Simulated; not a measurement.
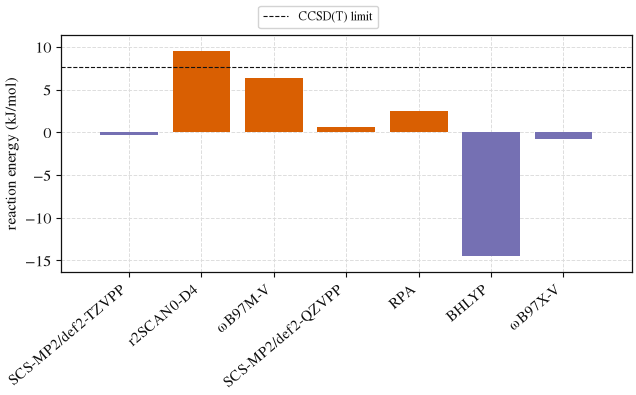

Electronic reaction energy of CH₄BBr (BCBr) + H₂ ([H][H]) → CH₃Br (CBr) + BH₃ (B) (SMILES in brackets) at several levels (functionals in def2-TZVPP unless a basis is named), isolated molecules at PBE0-D4 triple-zeta geometries, minima by their frequencies, no zero-point or thermal terms. The line is frozen-core CCSD(T) at the basis limit (MP2 extrapolated from triple and quadruple zeta, plus CCSD(T) less MP2 in a smaller set). RPA holds a correlation term that converges slowly with the basis, so part of the distance to the limit is basis error. No dispersion term is added to BHLYP. The distance of SCS-MP2/def2-TZVPP and SCS-MP2/def2-QZVPP to the limit includes basis error.

Question: What do zero-point energy and temperature add?

Answer: Zero-point change 11.7 kJ/mol; at 298.15 K and 1 bar the CCSD(T) limit plus thermal terms gives an enthalpy of reaction of 18.3 and a free energy of 12.0 kJ/mol (harmonic PBE0-D4 modes, ideal gas).

Question: Give the values.

Answer:
```
             level  kJ/mol  less CCSD(T) limit
SCS-MP2/def2-TZVPP    −0.3                −8.0
        r2SCAN0-D4     9.5                 1.8
           ωB97M-V     6.3                −1.4
SCS-MP2/def2-QZVPP     0.7                −7.0
               RPA     2.5                −5.2
             BHLYP   −14.5               −22.1
           ωB97X-V    −0.7                −8.4
     CCSD(T) limit     7.7                 0.0
```

Known limits of this run: no scalar relativity up to krypton; outer-core shells are correlated without core-valence functions, which makes the correlated values less sure.
